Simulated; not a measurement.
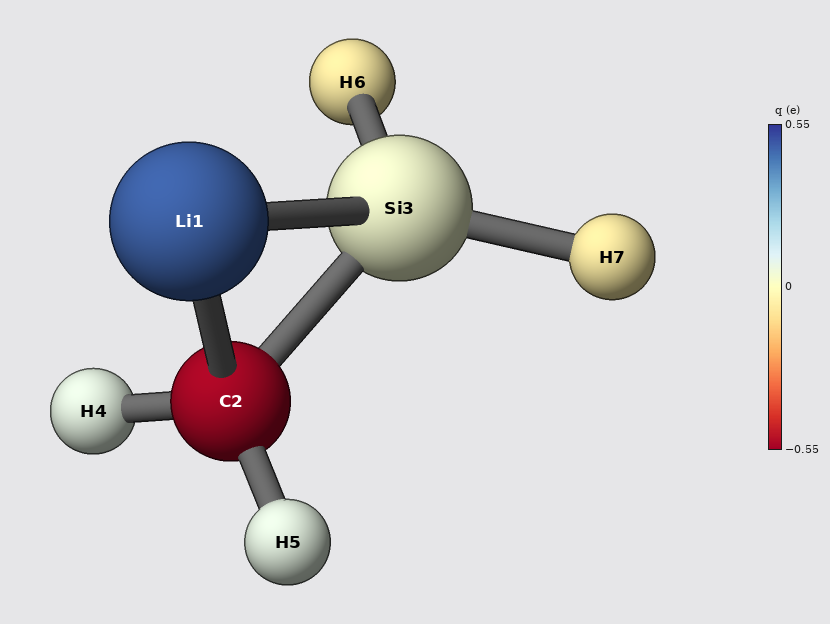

Atoms are coloured by their Mulliken charges. The species is neutral and a spin doublet. Computed geometry: PBE-D4/def2-SVP optimisation. No frequency run is at hand to confirm it as a minimum. Method: UKS PBE-D4/def2-SVP.

List the Mulliken charges.

```csv
atom,value (e)
Li1,0.46
C2,−0.53
Si3,0.03
H4,0.07
H5,0.07
H6,−0.06
H7,−0.06
```

Mulliken values depend strongly on the basis set and can even reverse the polarity of a bond.

Run time: the run behind this (7 atoms in its input) took 32 s on 2 threads of Arm Neoverse V2. The host was shared with other jobs. The program was a development build.
